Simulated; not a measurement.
**Dielectric response of SiC (10-10) films**

How well do thin wurtzite SiC (10-10) films screen a perpendicular field?

Method: plane-wave DFT, PBE, built-in PAW, in the first sound run; inputs show where later runs differ.

## Step 1: The structure

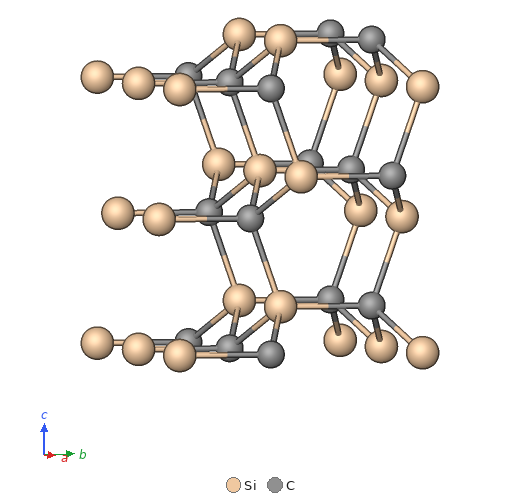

Start, viewed from the side, with the c axis up; silicon light orange, carbon grey. 2×1×1 cells are drawn. Some periodic images of atoms are drawn too.

The cell holds 12 atoms: 6 Si and 6 C. Its edges and angles: a = 3.080 Å, b = 5.050 Å, c = 24.224 Å, α = 90.0°, β = 90.0°, γ = 90.0°. It derives from SiC (wurtzite SiC). Vacuum lies along c.

## Step 2: Relaxation, 12 atoms, units 3

The structure is relaxed first, because levels and dipoles at a surface follow the positions of the outer atoms.

Input file input.yaml:

```yaml
crystal:
  lattice:
    - [3.08, 0.0, 0.0]
    - [0.0, 5.05, 0.0]
    - [0.0, 0.0, 24.2238359019]
  atoms:
    - { symbol: Si, position: [0.0, 0.0, 0.3715348814] }
    - { symbol: C, position: [0.0, 0.375, 0.3715348814] }
    - { symbol: Si, position: [0.5, 0.5, 0.408239201] }
    - { symbol: C, position: [0.5, 0.875, 0.408239201] }
    - { symbol: Si, position: [0.5, 0.0, 0.4816478402] }
    - { symbol: C, position: [0.5, 0.375, 0.4816478402] }
    - { symbol: Si, position: [0.0, 0.5, 0.5183521598] }
    - { symbol: C, position: [0.0, 0.875, 0.5183521598] }
    - { symbol: Si, position: [0.0, 0.0, 0.591760799] }
    - { symbol: C, position: [0.0, 0.375, 0.591760799] }
    - { symbol: Si, position: [0.5, 0.5, 0.6284651186] }
    - { symbol: C, position: [0.5, 0.875, 0.6284651186] }
kpoints:
  mp_grid: { grid: [8, 6, 1] }
hamiltonian:
  xc: pbe
scf:
  occupations: { method: fixed }
  convergence: { dr2_threshold: 1.0e-09 }
efield:
  axis: 3
  dipole_correction: true
  ramp_position: 0.97
  ramp_width: 0.06
relax:
  f_tol: 0.003
  max_steps: 100
output:
  write_potential: true
  write_density: true
  volumetric_format: npy
```

Launch:

```sh
dft run input.yaml --threads 4 --pin off --max-ram 8192MiB --backend cpu --events-out ev --progress --plain --runs-dir out
```

Numbers of over 12 decimals in the logs are rounded to 6 here.

The log of the run:

```text
Engine: dft, aarch64-unknown-linux-gnu
Pseudopotentials: kind: paw
Pseudopotential: Si, paw, valence charge 4, recommended cutoff 420 eV (normal), Si.paw
Pseudopotential: C, paw, valence charge 4, recommended cutoff 420 eV (normal), C.paw
Functional definition: PBE
  parameter kappa = 0.804
  parameter beta = 0.066725
  exchange = pbe_x(kappa = kappa, mu = beta*pi^2/3)
  correlation = pbe_c(beta = beta)
Crystal: 12 atoms, lattice volume = 376.778 Å³
Basis set: ecut = 420 eV, 7343 PW (Γ), exchange–correlation on 48×72×324 points (8 copies of the dense FFT grid, shifted against one another)
Bands: 36, of which v1, the nominal top of the filled ones, is band 24 counted from 1 (23 counted from 0)
Symmetry: 2 space group operations
k-points: 20 of 48 (time reversal used)
Non-local potential: Si, projectors of the file, l = 0: 2, l = 1: 2, l = 2: 2
Non-local potential: C, projectors of the file, l = 0: 2, l = 1: 2, l = 2: 1
PAW form: soft (Blöchl's): semilocal exchange-correlation on the pseudo side does not see the compensation charge
PAW one-centre angular grid: Si, 110 points (default); XC on 64 Gauss nodes
PAW one-centre angular grid: C, 110 points (default); XC on 64 Gauss nodes
Initial density: superposition of atomic densities (neutral atoms: chi_scale 0, normalization atom), corrected by the library's trained network
Initial wavefunctions: pseudopotential atomic-orbital guess
Functional: x = pbe(κ = 0.804, μ = 0.219515), c = pbe(β = 0.066725)
SCF iter   1: F=—  HF=-5317.077611 eV  |F-HF|=—  |Δ(HF+E_count)|=         —  Δρ=4.24e-3  dr2=5.96e-2  ethr=1.77e-3  p=0.000 e·Å  D=1.17e-13 V/Å  ΔV_dip=-0.00 eV  dr2_dipole=5.75e-10  V_vac-E_F(+/−)=5.31/5.31 eV  ⟨swp⟩=5.4  Hψ=3413  notcnv=0  defer=200
efield: sawtooth ramp at fractional position 0.9700 (set: `efield.ramp_position`, or a place that a band, a saddle search or an elastic batch's reference lends), width 0.0600; the density the first Hamiltonian is built on has a dipole p = 0.000 e·Å; the dipole correction subtracts the counter field D = 1.17e-13 V/Å, which shifts the + side's vacuum level by -0.00 eV against the − side's; the planar-averaged density in the ramp window peaks in size at 3.7e-6 e/Å³
preconditioner: auto → Resta (q_TF=auto, 1.935 Å⁻¹)  ε∞=2.6  [insulator: Δε(μ)=0.544 eV  Ē_g=10.638 eV  n_scr=36 (ndim 8)  ℏωp=13.3 eV  f_vac=0.581  ε∞_Penn≈2.6  vacuum switching on, ρ_ref=8.2e-3 e/Å³]
SCF iter   2: F=—  HF=-5317.070526 eV  |F-HF|=—  |Δ(HF+E_count)|=   7.08e-3  Δρ=2.10e-3  dr2=1.81e-2  ethr=1.24e-4  p=-0.000 e·Å  D=-2.68e-6 V/Å  ΔV_dip=0.00 eV  dr2_dipole=1.25e-8  V_vac-E_F(+/−)=5.32/5.32 eV  ⟨swp⟩=2.8  Hψ=1393  notcnv=0  defer=200  κ⁻¹=1.0e0(r=1)
density mixer auto → broyden: gapped, with many states about μ (density of states about μ 0.50 of a free-electron gas's, 36 screened modes)
SCF iter   3: F=—  HF=-5317.069345 eV  |F-HF|=—  |Δ(HF+E_count)|=   1.18e-3  Δρ=1.26e-3  dr2=5.14e-3  ethr=3.78e-5  p=0.000 e·Å  D=1.33e-5 V/Å  ΔV_dip=-0.00 eV  dr2_dipole=3.28e-8  V_vac-E_F(+/−)=5.28/5.28 eV  ⟨swp⟩=2.5  Hψ=914  notcnv=0  defer=200  κ⁻¹=1.1e-1(r=2)
SCF iter   4: F=—  HF=-5317.069288 eV  |F-HF|=—  |Δ(HF+E_count)|=   5.63e-5  Δρ=2.69e-4  dr2=2.17e-4  ethr=1.07e-5  p=-0.000 e·Å  D=-2.16e-5 V/Å  ΔV_dip=0.00 eV  dr2_dipole=8.59e-8  V_vac-E_F(+/−)=5.29/5.29 eV  ⟨swp⟩=3.0  Hψ=1097  notcnv=0  defer=200  κ⁻¹=9.5e-3(r=3)
SCF iter   5: F=—  HF=-5317.069391 eV  |F-HF|=—  |Δ(HF+E_count)|=   1.03e-4  Δρ=7.88e-5  dr2=2.40e-5  ethr=4.51e-7  p=0.000 e·Å  D=4.68e-5 V/Å  ΔV_dip=-0.00 eV  dr2_dipole=3.59e-7  V_vac-E_F(+/−)=5.29/5.29 eV  ⟨swp⟩=2.5  Hψ=1050  notcnv=0  defer=200  κ⁻¹=8.8e-4(r=4)
SCF iter   6: F=—  HF=-5317.069408 eV  |F-HF|=—  |Δ(HF+E_count)|=   1.71e-5  Δρ=3.69e-5  dr2=7.33e-6  ethr=5.01e-8  p=-0.000 e·Å  D=-7.90e-5 V/Å  ΔV_dip=0.00 eV  dr2_dipole=1.08e-6  V_vac-E_F(+/−)=5.29/5.29 eV  ⟨swp⟩=2.4  Hψ=935  notcnv=0  defer=199  κ⁻¹=1.7e-4(r=5)
SCF iter   7: F=—  HF=-5317.069415 eV  |F-HF|=—  |Δ(HF+E_count)|=   6.94e-6  Δρ=1.93e-5  dr2=4.35e-6  ethr=1.53e-8  p=0.000 e·Å  D=9.21e-5 V/Å  ΔV_dip=-0.00 eV  dr2_dipole=1.49e-6  V_vac-E_F(+/−)=5.29/5.29 eV  ⟨swp⟩=2.4  Hψ=948  notcnv=0  defer=184  κ⁻¹=7.9e-5(r=6)
SCF iter   8: F=—  HF=-5317.069537 eV  |F-HF|=—  |Δ(HF+E_count)|=   1.22e-4  Δρ=7.13e-6  dr2=1.86e-7  ethr=9.06e-9  p=-0.000 e·Å  D=-4.89e-6 V/Å  ΔV_dip=0.00 eV  dr2_dipole=3.29e-9  V_vac-E_F(+/−)=5.29/5.29 eV  ⟨swp⟩=2.0  Hψ=814  notcnv=0  defer=176  κ⁻¹=3.0e-6(r=7)
SCF iter   9: F=—  HF=-5317.069537 eV  |F-HF|=—  |Δ(HF+E_count)|=   1.81e-7  Δρ=2.47e-6  dr2=3.06e-8  ethr=3.87e-10  p=-0.000 e·Å  D=-2.68e-7 V/Å  ΔV_dip=0.00 eV  dr2_dipole=1.00e-11  V_vac-E_F(+/−)=5.29/5.29 eV  ⟨swp⟩=2.3  Hψ=1127  notcnv=0  defer=176  κ⁻¹=1.0e-6(r=8)
SCF iter  10: F=—  HF=-5317.069537 eV  |F-HF|=—  |Δ(HF+E_count)|=   2.26e-8  Δρ=9.16e-7  dr2=3.28e-9  ethr=6.38e-11  p=0.000 e·Å  D=2.42e-7 V/Å  ΔV_dip=-0.00 eV  dr2_dipole=9.78e-13  V_vac-E_F(+/−)=5.29/5.29 eV  ⟨swp⟩=2.2  Hψ=993  notcnv=0  defer=176  κ⁻¹=2.3e-7(r=8)
SCF iter  11: F=-5317.069537 eV  HF=-5317.069537 eV  |F-HF|=1.79e-10  |Δ(HF+E_count)|=   2.16e-9  Δρ=4.21e-7  dr2=7.67e-10  ethr=2.08e-12  p=-0.000 e·Å  D=-1.62e-7 V/Å  ΔV_dip=0.00 eV  dr2_dipole=7.18e-14  V_vac-E_F(+/−)=5.29/5.29 eV  ⟨swp⟩=9.2  Hψ=4423  notcnv=0
SCF 1 converged in 11 iterations: F = -5317.069537 eV  dr2 = 7.67e-10
  greatest PAW one-centre occupation: 0.651 electrons in one spin orbital (limit 2), on the C atom at site 3 (counted from 0), in its partial waves of l = 0
relax step   1: F+E_penalty+E_count = -5317.06953707 eV  Δ(F+E_penalty+E_count) = +0.000e0 eV  max|allowed force component| = 2.433e0 eV/Å  Δτ_max = 0.0000 Å  (11 SCF iters, accepted)
Initial density: handed on by an earlier stage of this run
Initial wavefunctions: those handed on with the density
iter 1 solved again at ethr=9.29e-4 eV; its pass at ethr=3.10e-3 eV (dr2=4.46e-1 eV) is discarded
SCF iter   1: F=—  HF=-5318.030757 eV  |F-HF|=—  |Δ(HF+E_count)|=         —  Δρ=8.99e-3  dr2=4.66e-1  ethr=9.29e-4  p=-0.000 e·Å  D=-1.62e-7 V/Å  ΔV_dip=0.00 eV  dr2_dipole=7.22e-12  V_vac-E_F(+/−)=5.56/5.56 eV  ⟨swp⟩=1.6  Hψ=3202  notcnv=0  defer=193
[...]
relax step   4: F+E_penalty+E_count = -5318.33418097 eV  Δ(F+E_penalty+E_count) = -1.365e-1 eV  max|allowed force component| = 1.329e-1 eV/Å  Δτ_max = 0.0360 Å  (10 SCF iters, accepted)
[...]
relax step   5: F+E_penalty+E_count = -5318.33737823 eV  Δ(F+E_penalty+E_count) = -3.197e-3 eV  max|allowed force component| = 5.139e-2 eV/Å  Δτ_max = 0.0107 Å  (9 SCF iters, accepted)
[...]
relax step   6: F+E_penalty+E_count = -5318.33784506 eV  Δ(F+E_penalty+E_count) = -4.668e-4 eV  max|allowed force component| = 6.695e-3 eV/Å  Δτ_max = 0.0051 Å  (7 SCF iters, accepted)
SCF iter   1: F=—  HF=-5318.337766 eV  |F-HF|=—  |Δ(HF+E_count)|=         —  Δρ=1.37e-4  dr2=1.01e-4  ethr=1.94e-6  p=-0.000 e·Å  D=-7.41e-7 V/Å  ΔV_dip=0.00 eV  dr2_dipole=1.02e-10  V_vac-E_F(+/−)=5.42/5.42 eV  ⟨swp⟩=2.9  Hψ=1500  notcnv=0  defer=200
efield: sawtooth ramp at fractional position 0.9700 (set: `efield.ramp_position`, or a place that a band, a saddle search or an elastic batch's reference lends), width 0.0600; the density the first Hamiltonian is built on has a dipole p = -0.000 e·Å; the dipole correction subtracts the counter field D = -7.41e-7 V/Å, which shifts the + side's vacuum level by +0.00 eV against the − side's; the planar-averaged density in the ramp window peaks in size at 5.3e-8 e/Å³
SCF iter   2: F=—  HF=-5318.337739 eV  |F-HF|=—  |Δ(HF+E_count)|=   2.67e-5  Δρ=5.00e-5  dr2=1.39e-5  ethr=2.11e-7  p=0.000 e·Å  D=1.30e-6 V/Å  ΔV_dip=-0.00 eV  dr2_dipole=6.72e-11  V_vac-E_F(+/−)=5.42/5.42 eV  ⟨swp⟩=2.4  Hψ=1207  notcnv=0  defer=162  κ⁻¹=1.0e0(r=1)
density mixer auto → broyden: gapped, where msr1 would fit the directions that read negative (density of states about μ 0.09 of a free-electron gas's, 36 screened modes)
SCF iter   3: F=—  HF=-5318.337735 eV  |F-HF|=—  |Δ(HF+E_count)|=   4.36e-6  Δρ=2.89e-5  dr2=2.34e-6  ethr=2.90e-8  p=-0.000 e·Å  D=-1.53e-7 V/Å  ΔV_dip=0.00 eV  dr2_dipole=2.69e-11  V_vac-E_F(+/−)=5.42/5.42 eV  ⟨swp⟩=2.2  Hψ=1005  notcnv=0  defer=161  κ⁻¹=6.1e-2(r=2)
SCF iter   4: F=—  HF=-5318.337865 eV  |F-HF|=—  |Δ(HF+E_count)|=   1.31e-4  Δρ=8.55e-6  dr2=1.83e-7  ethr=4.87e-9  p=0.000 e·Å  D=9.30e-7 V/Å  ΔV_dip=-0.00 eV  dr2_dipole=2.27e-11  V_vac-E_F(+/−)=5.42/5.42 eV  ⟨swp⟩=2.4  Hψ=1061  notcnv=0  defer=153  κ⁻¹=5.4e-3(r=3)
SCF iter   5: F=—  HF=-5318.337865 eV  |F-HF|=—  |Δ(HF+E_count)|=   1.19e-8  Δρ=3.65e-6  dr2=2.77e-8  ethr=3.82e-10  p=-0.000 e·Å  D=-3.24e-8 V/Å  ΔV_dip=0.00 eV  dr2_dipole=1.74e-11  V_vac-E_F(+/−)=5.42/5.42 eV  ⟨swp⟩=2.5  Hψ=1091  notcnv=0  defer=152  κ⁻¹=5.3e-4(r=4)
SCF iter   6: F=—  HF=-5318.337865 eV  |F-HF|=—  |Δ(HF+E_count)|=   7.43e-9  Δρ=8.26e-7  dr2=1.51e-9  ethr=5.78e-11  p=0.000 e·Å  D=9.65e-7 V/Å  ΔV_dip=-0.00 eV  dr2_dipole=2.44e-11  V_vac-E_F(+/−)=5.42/5.42 eV  ⟨swp⟩=2.8  Hψ=1060  notcnv=0  defer=153  κ⁻¹=4.2e-5(r=5)
SCF iter   7: F=-5318.337865 eV  HF=-5318.337865 eV  |F-HF|=4.37e-11  |Δ(HF+E_count)|=  8.04e-10  Δρ=2.59e-7  dr2=2.06e-10  ethr=2.08e-12  p=-0.000 e·Å  D=-1.65e-7 V/Å  ΔV_dip=0.00 eV  dr2_dipole=1.91e-11  V_vac-E_F(+/−)=5.42/5.42 eV  ⟨swp⟩=8.7  Hψ=4205  notcnv=0
SCF 7 converged in 7 iterations: F = -5318.337865 eV  dr2 = 2.06e-10
relax step   7: F+E_penalty+E_count = -5318.33786545 eV  Δ(F+E_penalty+E_count) = -2.039e-5 eV  max|allowed force component| = 2.606e-3 eV/Å  Δτ_max = 0.0018 Å  (7 SCF iters, accepted)
NSCF: frozen V_eff on 20 k-points
the band table was solved once a step of the walk had ended and its energy, with any forces and stress, was formed, with the checks that follow a solve (5690 applications of the Hamiltonian). They found nothing against the state; the energy, forces and stress were not computed again (output.eigenvalues in the input reference)
WARN: The output density's exchange-correlation potential varies sharply where the density is thin. Do not read a vacuum level from v_tot or v_xc, or from such a field of the output density. On a cell that repeats whose density bears no net charge and no dipole along the vacuum's axis use v_es (v_loc + v_h of the components); under efield.dipole_correction with no amplitude use v_es + v_field, which holds any externa [...]
SCF converged after 7 iterations
Stability not checked: this state was not tested for a lower state beside it, because the mixer in use, unlike msr1, does not test its closes by its own steps (another_mixer; see scf.mixing.algorithm and scf.lower_state_search)
Free energy (F): -5318.337865 eV
Harris-Foulkes:  -5318.337865 eV  (|F-HF|=4.37e-11)
Internal energy: -5318.337865 eV  (E = F + TS)
E sigma→0 (E₀):  -5318.337865 eV
Fermi energy:    -0.415862 eV
Dipole field:    D = 0.000004 V/Å  (p = 0.000009 e·Å, saw-weighted, corrected)
Work function:   Φ+ = 5.4176 eV   Φ− = 5.4177 eV
Levels:          The Fermi level and band energies are counted from a zero that moves with the ramp; work functions are not
--- Per-component energies (eV) ---
  E_band       = -307.258738
  E_kinetic    = 806.590068
  E_local      = -25779.327848  (includes V_loc(G=0)·N_el)
  E_nonlocal   = 313.776025
  E_hartree    = 12528.603702
  E_xc         = -629.298873
  E_vxc        = -650.879893  (∫ρ·V_xc dr)
  E_paw        = -3672.038515  (= ΣΔE_a)
  E_vpaw       = -54.624718  (= ΣTr[D̂ρ^β])
  E_aug_tail   = 0.000080  (compensation charges beyond the density's cutoff)
  E_efield     = 0.000000  (sawtooth field / dipole correction)
  E_vefield    = 0.000000  (∫n·V_field dr)
  E_ewald      = 11113.357496
  E_smearing   = -0.000000  (= −TS)
  E_closure    = 0.000000  (closes the sum)
  Σ components = -5318.337865   (vs F -5318.337865, Δ=0.00e0)
--- Forces (eV/Å), atoms counted from 1 ---
  atom   1  Si     0.00000000     0.00039481     0.00101952
  atom   2  C      0.00000000    -0.00172103    -0.00108515
  atom   3  Si     0.00000000     0.00216349     0.00259674
  atom   4  C      0.00000000    -0.00099158    -0.00151768
  atom   5  Si     0.00000000     0.00050268     0.00043011
  atom   6  C      0.00000000    -0.00034606    -0.00091728
  atom   7  Si     0.00000000     0.00050327    -0.00044400
  atom   8  C      0.00000000    -0.00034688     0.00092793
  atom   9  Si     0.00000000     0.00216105    -0.00260725
  atom  10  C      0.00000000    -0.00099008     0.00152489
  atom  11  Si     0.00000000     0.00039778    -0.00102463
  atom  12  C      0.00000000    -0.00172394     0.00108607
  max |Σ_I F_I| component: 1.07e-5 eV/Å
--- Band table (eV; the first three rows and the last of 20) ---
  k-point 0: bands = [... 20 lower, -1.1976, -1.1425, -0.7962, -0.4380, 1.9867, 2.1766, 2.6754, 3.3428, ... 8 higher]
  k-point 1: bands = [... 20 lower, -1.5550, -1.2378, -0.9297, -0.5743, 1.9684, 2.2229, 2.5826, 3.0843, ... 8 higher]
  k-point 2: bands = [... 20 lower, -1.8164, -1.3278, -1.2622, -0.7578, 1.8249, 2.0459, 2.7875, 2.9575, ... 8 higher]
  k-point 19: bands = [... 20 lower, -2.5851, -2.5851, -0.8692, -0.8692, 1.0001, 1.0001, 3.2381, 3.2381, ... 8 higher]
--- Relaxed structure (7 steps of the walk, 7 accepted, 0 SCFs on fresh bases) ---
  F+E_penalty+E_count = -5318.33786545 eV   max|allowed force component| = 2.606e-3 eV/Å
  atoms:
    - { symbol: Si, position: [0.0, 0.023382, 0.381479] }
    - { symbol: C, position: [0.0, 0.365367, 0.374190] }
    - { symbol: Si, position: [0.5, 0.491309, 0.404541] }
    - { symbol: C, position: [0.5, 0.865071, 0.406240] }
    - { symbol: Si, position: [0.5, 0.00256791, 0.482734] }
    - { symbol: C, position: [0.5, 0.377303, 0.481781] }
    - { symbol: Si, position: [0.0, 0.502568, 0.517266] }
    - { symbol: C, position: [0.0, 0.877303, 0.518219] }
    - { symbol: Si, position: [0.0, -0.00869071, 0.595459] }
    - { symbol: C, position: [0.0, 0.365071, 0.593760] }
    - { symbol: Si, position: [0.5, 0.523381, 0.618521] }
    - { symbol: C, position: [0.5, 0.865367, 0.625810] }
```

Run time: 51 s. Hardware: 4 threads of Arm Neoverse V1, shared host; peak memory 0.75 GiB; 3.3 min of CPU time.

Relaxation path:

| step | energy less that of the first step (eV) | largest force component (eV/Å) |
| --- | --- | --- |
| 1 | 0.0000 | 2.4334 |
| 2 | -0.8621 | 1.6447 |
| 3 | -1.1281 | 2.2396 |
| 4 | -1.2646 | 0.1329 |
| 5 | -1.2678 | 0.0514 |
| 6 | -1.2683 | 0.0067 |
| 7 | -1.2683 | 0.0026 |

Forces are held to the 2 operations that the run works with; a distortion that breaks them can't arise in this run.

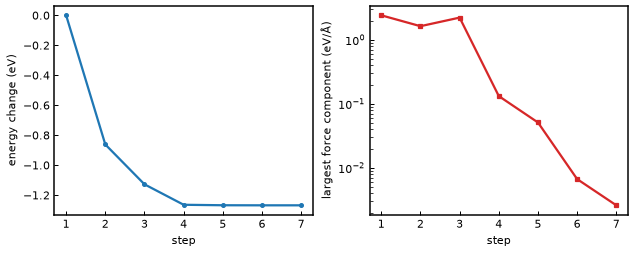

Energy and largest force along the relaxation.

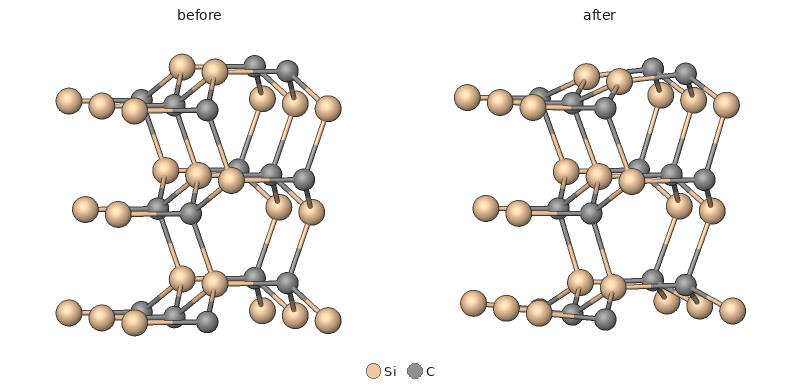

The structure before and after the relaxation, drawn at the same scale.

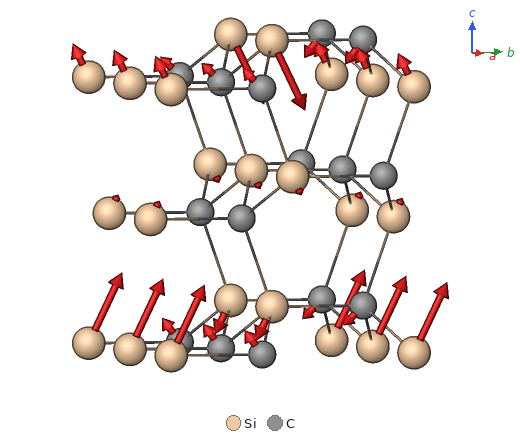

Displacements in the relaxation, exaggerated; the longest in the cell stands for 0.27 Å. 2×1×1 cells are drawn. Some periodic images of atoms are drawn too.

The atoms that moved most (Å):

```csv
atom,dx,dy,dz,length
Si1,0.000,0.118,0.241,0.268
Si11,0.000,0.118,-0.241,0.268
Si9,0.000,-0.044,0.090,0.100
Si3,0.000,-0.044,-0.090,0.100
C12,0.000,-0.049,-0.064,0.081
C2,0.000,-0.049,0.064,0.081
C4,0.000,-0.050,-0.048,0.070
C10,0.000,-0.050,0.048,0.070
```

Numbers from this step:

* gap on the k-mesh: 1.416 eV
* dipole along the normal: 8.58e-6 e·Å
* ionisation energy, upper face: 5.418 eV
* electron affinity, upper face: 4.002 eV

Running mean over 2.667 Å of the planar mean; the ramp of the sawtooth is left out. Electron's electrostatic potential energy less the highest filled level against z:

```csv
z (Å),electron's electrostatic potential energy less the highest filled level (eV)
3,5.42
4,5.42
5,5.42
6,5.38
7,4.90
8,0.132
9,-6.57
10,-8.23
11,-8.03
12,-7.83
13,-7.83
14,-8.45
15,-7.18
16,-1.64
17,4.46
18,5.36
19,5.41
20,5.42
21,5.42
```

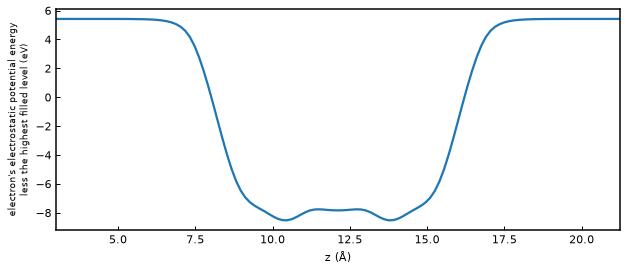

Electron's electrostatic potential energy less the highest filled level against z.

The relaxation took 7 steps and lowered the energy by 1.3 eV; the largest force on the free atoms ends at 0.0026 eV/Å.

The gap is 1.42 eV, with the valence edge 5.42 eV and the conduction edge 4.00 eV under the upper vacuum level.

(Part 1 of 5 ends here.)

[Logs are printed without paths, hosts, clocks, repeated set-up lines and the standing remarks that a program may print on its own settings, such as how far it seeks lower states.]

[Hosts, paths, dates, database ids (printed as entryN), source tags and the programs' standing remarks are cut or masked in the printed files.]

[Maps of the electrostatic potential energy from the program leave out the sawtooth potential of an applied field or a dipole correction, so their vacuum need not be flat; planar profiles and work functions include it.]
